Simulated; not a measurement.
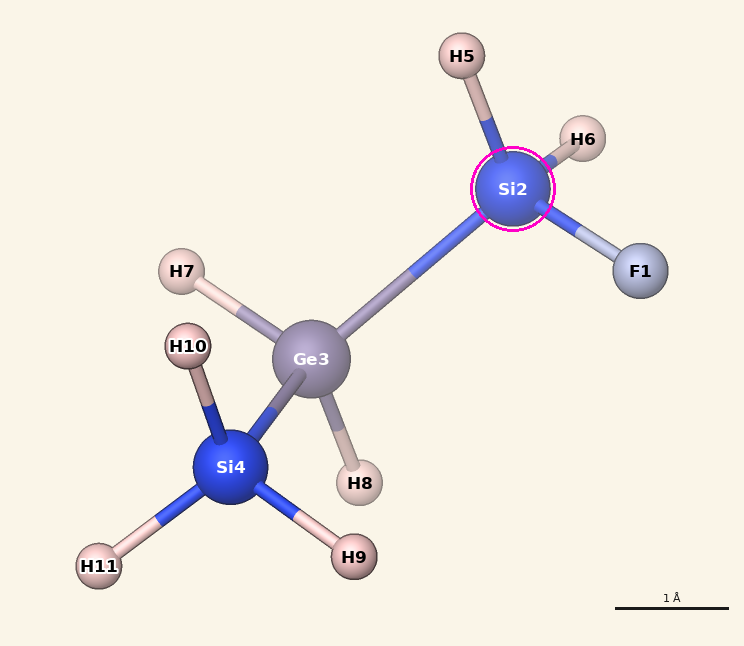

Orthographic view. Distant atoms are faded towards the background colour. Computed geometry: PBE0-D4/def2-TZVP optimisation. No frequency run is at hand to confirm it as a minimum.

Question: Which atoms are bonded to the circled atom?

Answer: The circled atom is Si2; it is bonded to F1, Ge3, H5, H6.

Question: What is the shortest path along bonds from the circled atom to H11?

Answer: Si2–Ge3–Si4–H11, 3 bonds; through space the two are 5.21 Å apart.

Question: Of Si2 and H6, which is nearer the viewer?

Answer: Si2; the bond to H6 points away from the viewer, so it looks shorter than its 1.49 Å.

Question: Which two atoms are farthest apart in space?

Answer: H6 and H11, 6.38 Å.

Time and hardware: the PBE0-D4/def2-TZVP relaxation behind this (11 atoms in its input) needed 35 s of wall time on 4 threads of Intel Xeon Platinum 8559C. The host was shared, so the time is rough. The program was a development build.
